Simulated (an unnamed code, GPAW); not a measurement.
# A C7 chain between two Pd chains: relaxation, then transmission at several levels, part 5 of 5

Aim: the conductance of a C7 chain between two Pd chains after relaxation, and whether geometry, basis or functional moves it most.

GPAW 26.7.0 and the unnamed code; unnamed-code plane waves; relaxation of the junction with the lead ends held; PAW set soft_1 (the session's first sound run).

So far, transmission at the Fermi level (one spin): step 3 (plane waves, PBE) 0.108; step 5 (GPAW, szp: basis = "szp(dzp)", PBE, GPAW) 0.0419; step 6 (GPAW, sz: basis = "sz(dzp)", PBE, GPAW) 0.0600; step 7 (revPBE in the dzp basis: xc = "revPBE") 0.0844; step 8 (the structure as built: geometry = "as built", PBE, GPAW) 0.343.

## (11) Basis sz(dzp), k-points along the lead 40

A smaller basis is cheaper in every inversion. The lead's own mesh along the current sets its density and potential; where the lead is aligned to the junction's end layer, a rigid shift drops out.

This step: GPAW LCAO, PAW setups; Landauer transmission from Green's functions with principal layers (ASE), zero bias (GPAW 26.7.0).

Contents of run.py:

```python
import json
import numpy as np
from ase import Atoms
from ase.transport.calculators import TransportCalculator
from gpaw import GPAW, FermiDirac
from gpaw.lcao.tools import get_lcao_hamiltonian
from scipy.linalg import eigh

# The junction with lead layers at both ends, along the third cell vector
device = Atoms(
    ['Pd', 'Pd', 'Pd', 'Pd', 'Pd', 'Pd', 'Pd', 'Pd', 'C', 'C', 'C', 'C', 'C', 'C', 'C', 'Pd', 'Pd', 'Pd', 'Pd', 'Pd', 'Pd', 'Pd', 'Pd'],
    positions=[
        [4.50000, 4.50000, 1.25000],
        [4.50000, 4.50000, 3.75000],
        [4.50000, 4.50000, 6.25000],
        [4.50000, 4.50000, 8.75000],
        [4.50000, 4.50000, 11.25000],
        [4.50000, 4.50000, 13.75000],
        [4.93697, 4.46523, 16.30622],
        [3.96263, 4.50662, 18.75158],
        [4.31727, 4.49348, 20.57569],
        [4.42096, 4.49634, 21.86129],
        [4.46585, 4.50322, 23.16025],
        [4.49675, 4.51902, 24.44732],
        [4.52088, 4.54065, 25.73434],
        [4.54690, 4.58089, 27.03338],
        [4.59420, 4.66821, 28.31913],
        [4.74031, 4.96985, 30.14901],
        [4.33328, 4.13064, 32.61112],
        [4.50000, 4.50000, 35.17700],
        [4.50000, 4.50000, 37.67700],
        [4.50000, 4.50000, 40.17700],
        [4.50000, 4.50000, 42.67700],
        [4.50000, 4.50000, 45.17700],
        [4.50000, 4.50000, 47.67700]],
    cell=[[9.0, 0.0, 0.0], [0.0, 9.0, 0.0], [0.0, 0.0, 48.927]],
    pbc=True)

# One principal layer of the lead: the first 5 atoms of the device
lead = Atoms(
    ['Pd', 'Pd', 'Pd', 'Pd', 'Pd'],
    positions=[
        [4.50000, 4.50000, 1.25000],
        [4.50000, 4.50000, 3.75000],
        [4.50000, 4.50000, 6.25000],
        [4.50000, 4.50000, 8.75000],
        [4.50000, 4.50000, 11.25000]],
    cell=[[9.0, 0.0, 0.0], [0.0, 9.0, 0.0], [0.0, 0.0, 12.5]],
    pbc=True)

settings = dict(mode='lcao', basis='sz(dzp)', xc='PBE', h=0.2,
                occupations=FermiDirac(0.1), maxiter=250,
                mixer=dict(beta=0.1, nmaxold=8, weight=100.0),
                convergence=dict(density=0.0001))
energies = np.arange(-2, 2 + 1e-9, 0.025)
eta = 0.0001
n1, n2 = 1, 1
# k and -k transmit alike, so half of the mesh across the current serves
mesh = [(i, j) for i in range(n1) for j in range(n2) if (i, j) <= (-i % n1, -j % n2)]
weights = np.array([1 if (i, j) == (-i % n1, -j % n2) else 2 for i, j in mesh]) / (n1 * n2)


def ground_state(atoms, size, txt):
    atoms.calc = GPAW(kpts={'size': size, 'gamma': True}, symmetry={'tolerance': 1e-3}, txt=txt, **settings)
    atoms.get_potential_energy()
    return atoms.calc.get_fermi_level()


def blocks(atoms, fermi, points, nz, cells):
    """H - E_F S and S between cell 0 and the cells above it, at each point across the current."""
    kz = np.arange(nz) / nz
    calc = atoms.calc.fixed_density(kpts=[(*k, z) for k in points for z in kz], symmetry='off', txt=None)
    H, S = get_lcao_hamiltonian(calc)
    H = (H - fermi * S).reshape(len(H), len(points), nz, *S.shape[1:])
    S = S.reshape(H.shape[1:])
    phases = [np.exp(-2j * np.pi * kz * R) / nz for R in cells]
    return [(np.einsum('skzij,z->ksij', H, p), np.einsum('kzij,z->kij', S, p)) for p in phases]


def pair(a, b):
    return np.block([[a, b], [b.T.conj(), a]])


def count_channels(h, s, cells, nk=240):
    """Half the number of times that the lead's bands cross each energy, unfolded to its shortest repeat."""
    b = len(h) // cells
    bands = []
    for k in (np.arange(nk + 1) + 0.5) / nk:
        hk, sk = h[:b, :b].copy(), s[:b, :b].copy()
        for R in range(1, cells):
            phase, block = np.exp(2j * np.pi * k * R), slice(R * b, (R + 1) * b)
            hk += h[:b, block] * phase + (h[:b, block] * phase).T.conj()
            sk += s[:b, block] * phase + (s[:b, block] * phase).T.conj()
        w, u = eigh(sk)
        x = u[:, w > 1e-5] / w[w > 1e-5]**0.5  # drop near-dependent combinations
        bands.append(np.r_[eigh(x.T.conj() @ hk @ x, eigvals_only=True), [1e9] * (w <= 1e-5).sum()])
    below = np.array(bands)[:, :, None] < energies
    return (below[1:] != below[:-1]).sum((0, 1)) / 2


fermi_lead = ground_state(lead, (1, 1, 40), 'lead.txt')
fermi_device = ground_state(device, (1, 1, 2), 'device.txt')
T, channels, eigen, tail, misfit, shifts = [], [], [], 0.0, 0.0, []
for first in range(0, len(mesh), 210):
    points = [(i / n1, j / n2) for i, j in mesh[first:first + 210]]
    (H0k, S0k), (H1k, S1k), (H2k, _) = blocks(lead, fermi_lead, points, 5, range(3))
    [(Hk, Sk)] = blocks(device, fermi_device, points, 2, [0])
    tail = max(tail, abs(H2k).max())
    for H0, S0, H1, S1, H, S in zip(H0k, S0k, H1k, S1k, Hk, Sk):
        n = len(S0)
        # Shift the lead onto the potential of the device's first layer
        shift = ((H[:, 0, 0] - H0[:, 0, 0]) / S0[0, 0]).real.mean()
        shifts.append(shift)
        misfit = max(misfit, abs(H[:, :n, :n] - H0 - shift * S0).max())
        Tk, Ck, Ek = [], [], []
        for s in range(len(H)):
            t = s % len(H0)  # a lead without moments serves both spins
            h1, s1 = pair(H0[t] + shift * S0, H1[t] + shift * S1), pair(S0, S1)
            leads = dict(h1=h1, s1=s1, energies=energies, eta=eta, eta1=eta, eta2=eta)
            calc = TransportCalculator(h=H[s], s=S, eigenchannels=3, **leads)
            Tk.append(calc.get_transmission())
            Ek.append(np.sort(calc.eigenchannels_ne, axis=0)[::-1])
            Ck.append(count_channels(h1, s1, 10))
        T.append(Tk)
        channels.append(Ck)
        eigen.append(Ek)
T, channels = np.array(T), np.array(channels)
mean, open_channels = np.einsum('kse,k->se', T, weights), np.einsum('kse,k->se', channels, weights)

print(f'basis functions: device {len(S)}, principal layer {n}')
print(f'Fermi level: lead {fermi_lead:.4f} eV, device {fermi_device:.4f} eV; lead shifted by {np.mean(shifts):.4f} eV')
print(f'largest coupling past the next layer {tail:.2e} eV, largest misfit of the first layer {misfit:.3f} eV')
print('  E-E_F (eV)   ' + 'T (one spin)  channels')
for e, t, c in zip(energies, mean.T, open_channels.T):
    print(f'{e:10.3f}  ', *[f'{x:11.4e}' for x in t], *[f'{x:9.4f}' for x in c])

kT = 8.617333e-5 * 300
fine = np.linspace(energies[0], energies[-1], 4001)
both = np.exp(np.interp(fine, energies, np.log(np.maximum(mean.sum(0) * 2 / len(mean), 1e-30))))
fermi = lambda mu: 1 / (1 + np.exp(np.clip((fine - mu) / kT, -200, 200)))
slope = fermi(0) * (1 - fermi(0)) / kT
G = np.trapezoid(both * slope, fine) / 2
seebeck = -np.trapezoid(both * slope * fine, fine) / (2 * G * 300) * 1e6
print(f'conductance at 300 K: {G:.5g} G0 a cell; thermopower {seebeck:.4g} uV/K')
bias = [0.1, 0.2, 0.5, 1.0, 1.5, 2.0]
current = [38.74 * np.trapezoid(both * (fermi(V / 2) - fermi(-V / 2)), fine) for V in bias]
for V, I in zip(bias, current):
    print(f'current from the zero-bias T(E) at {V} V: {I:.5g} uA')
zero = abs(energies).argmin()
json.dump(dict(energies=energies.tolist(), T=mean.tolist(), channels=open_channels.tolist(), G=G, seebeck=seebeck,
               bias=bias, current=current, tail=tail, misfit=misfit, shift=np.mean(shifts), n_device=len(S), n_lead=n,
               fermi=[fermi_lead, fermi_device], energy=device.get_potential_energy(),
               moments=device.get_magnetic_moments().tolist(), mesh=mesh, weights=weights.tolist(),
               T_k=T[:, :, zero].tolist(), eigen=np.array(eigen[0]).tolist()), open('result.json', 'w'))
```

The run is started by

```console
$ OMP_NUM_THREADS=1 OPENBLAS_NUM_THREADS=1 python run.py
```

Log:

```text
basis functions: device 220, principal layer 60
Fermi level: lead -4.1978 eV, device -4.6451 eV; lead shifted by -0.0009 eV
largest coupling past the next layer 1.09e-04 eV, largest misfit of the first layer 0.042 eV
  E-E_F (eV)   T (one spin)  [channel counts left out]
    -2.000    7.9083e-01
    -1.975    8.6175e-01
    -1.950    9.3730e-01
    -1.925    1.0156e+00
    -1.900    1.1019e+00
    -1.875    1.1898e+00
    -1.850    1.2799e+00
    -1.825    1.3700e+00
    -1.800    1.4572e+00
    -1.775    1.5379e+00
    -1.750    1.6090e+00
    -1.725    1.6682e+00
    -1.700    1.7148e+00
    -1.675    1.7499e+00
    -1.650    1.7759e+00
    -1.625    1.7954e+00
[...]
1.825    3.7390e-05
     1.850    3.5348e-05
     1.875    3.3398e-05
     1.900    3.1534e-05
     1.925    2.9749e-05
     1.950    2.8040e-05
     1.975    2.6400e-05
     2.000    2.4827e-05
conductance at 300 K: 0.052442 G0 a cell; thermopower 77.45 uV/K
current from the zero-bias T(E) at 0.1 V: 0.39713 uA
current from the zero-bias T(E) at 0.2 V: 0.76985 uA
current from the zero-bias T(E) at 0.5 V: 2.0849 uA
current from the zero-bias T(E) at 1.0 V: 4.9018 uA
current from the zero-bias T(E) at 1.5 V: 11.487 uA
current from the zero-bias T(E) at 2.0 V: 20.748 uA
```

This step gave:

```
conductance                                    : 0.05244 G₀
largest coupling past the next principal layer : 1.09e-4 eV
largest misfit of the first principal layer    : 0.04212 eV
shift that aligns the lead                     : -9.37e-4 eV
basis functions of the junction                : 220
basis functions of a principal layer           : 60
transmission at the Fermi level (one spin)     : 0.06000
```

One spin. Table of transmission, zone mean by energy, zero at the Fermi level:

| energy (eV) | transmission, zone mean |
| --- | --- |
| -2.0000 | 0.791 |
| -1.7500 | 1.61 |
| -1.5000 | 1.87 |
| -1.3750 | 1.94 |
| -1.2500 | 1.56 |
| -1.0000 | 0.171 |
| -0.8250 | 0.674 |
| -0.7500 | 0.558 |
| -0.5750 | 1.11 |
| -0.5000 | 0.130 |
| -0.2500 | 0.126 |
| 0.0000 | 0.0600 |
| 0.2500 | 0.0175 |
| 0.3000 | 0.255 |
| 0.5000 | 0.00316 |
| 0.7500 | 6.9e-4 |
| 1.0000 | 2.8e-4 |
| 1.2500 | 1.4e-4 |
| 1.5000 | 7.6e-5 |
| 1.7500 | 4.4e-5 |
| 2.0000 | 2.5e-5 |

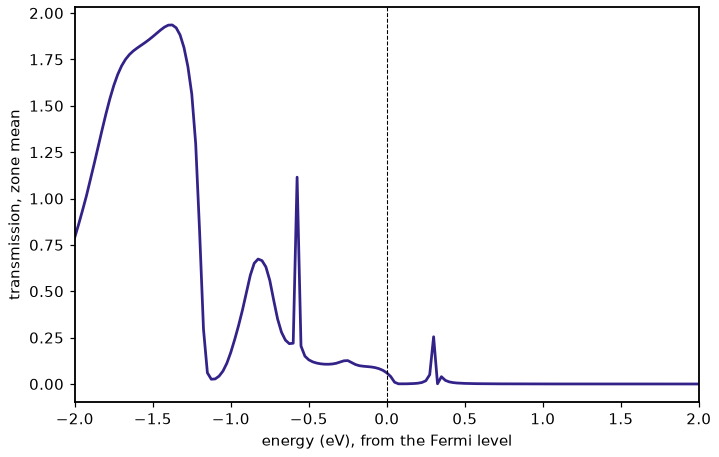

Transmission, zone mean against energy.

Not self-consistent under bias; the bias window is split evenly. Table of current through one cell, from the zero-bias transmission by bias:

| bias (V) | current through one cell, from the zero-bias transmission (μA) |
| --- | --- |
| 0.100 | 0.397 |
| 0.200 | 0.770 |
| 0.500 | 2.08 |
| 1.000 | 4.90 |
| 1.500 | 11.5 |
| 2.000 | 20.7 |

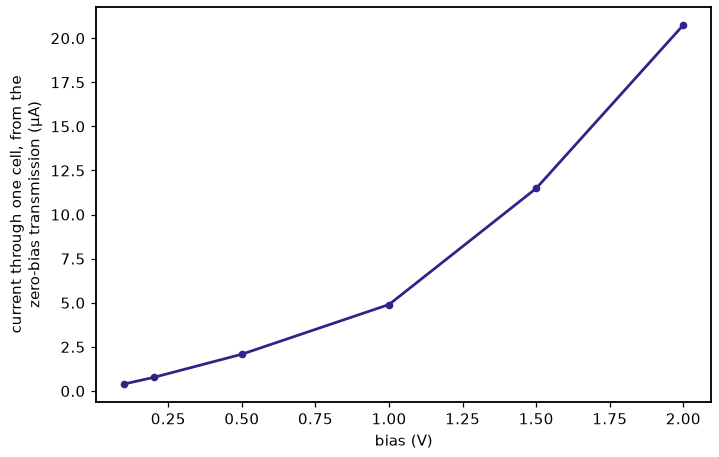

Current through one cell, from the zero-bias transmission, plotted against bias.

Table of transmission of the three most open eigenchannels by energy, zero at the Fermi level:

| energy (eV) | channel 1 | channel 2 | channel 3 |
| --- | --- | --- | --- |
| -2.000 | 0.606 | 0.185 | 1.5e-9 |
| -1.500 | 0.946 | 0.927 | 1.5e-7 |
| -1.000 | 0.102 | 0.0686 | 6.7e-7 |
| -0.500 | 0.0819 | 0.0482 | 3.0e-7 |
| 0.000 | 0.0355 | 0.0245 | 1.1e-6 |
| 0.500 | 0.00316 | 0 | 0 |
| 1.000 | 2.8e-4 | 0 | 0 |
| 1.500 | 7.6e-5 | 0 | 0 |

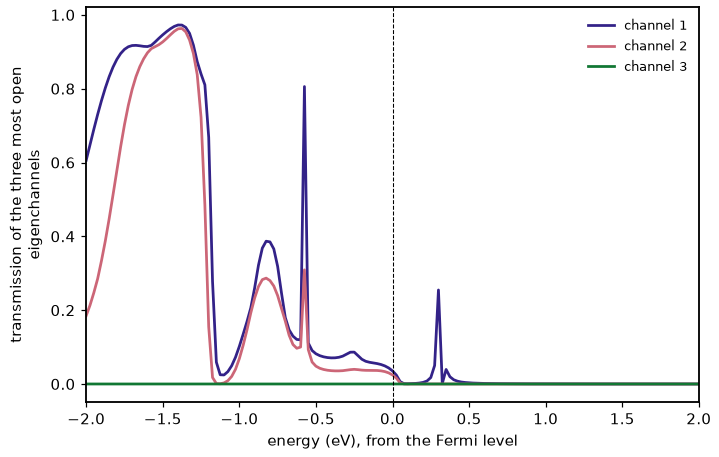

Transmission of the three most open eigenchannels against energy.

The conductance, 0.0524 G₀, lies 40 % below that of the dzp run.

## (12) Results

| Item | Value |
| --- | --- |
| conductance | 0.0872 G₀ |
| transmission at the Fermi level, mean of the spins | 0.0906 |
| open channels of the lead there | 4 |

What this shows: In the dzp basis the junction conducts 0.0872 G₀ at 300 K, with T = 0.0906 a spin at the Fermi level; no smaller basis tried comes within 10 % of that conductance. Relaxation moved atoms by up to 0.54 Å and took the conductance from 0.325 to 0.0872 G₀, as a ratio a larger change than the step from dzp to the minimal basis. Plane waves (PBE) give T = 0.108 there. The scatterer reflects about 98 % of the incoming channels at the Fermi level. At the Fermi level two eigenchannels carry the current (0.054 and 0.037). Measured against the first run (pw-pbe), the nearest curve is that of dzp-revPBE (r.m.s. 0.24) and the farthest that of asbuilt (0.37). Wall time: 204 s (pw-pbe), on a shared host; the plane-wave run used 4 threads. The leads kept an estimated spacing and the cell its length, so the junction may be under some tension or compression. The run had no spin polarisation, so a magnetic state, which chains and small molecules with open shells often have, wasn't tested. An evenly spaced straight chain is an idealisation: free chains tend to dimerise, zigzag or, where a band edge lies near the Fermi level, turn magnetic. The currents use the zero-bias T(E) throughout, which holds only while the bias is small against the distance to the nearest feature. Within about eight thermal energies of the Fermi level ln T(E) bends sharply from one computed energy to the next, or the lead's channel count changes, so the thermal averages, above all the thermopower, rest on an interpolation that may be rough.

[Logs are printed without paths, hosts, clocks, repeated set-up lines and the standing remarks that a program may print on its own settings, such as how far it seeks lower states.]

[Hosts, paths, dates, database ids (printed as entryN), source tags and the programs' standing remarks are cut or masked in the printed files.]
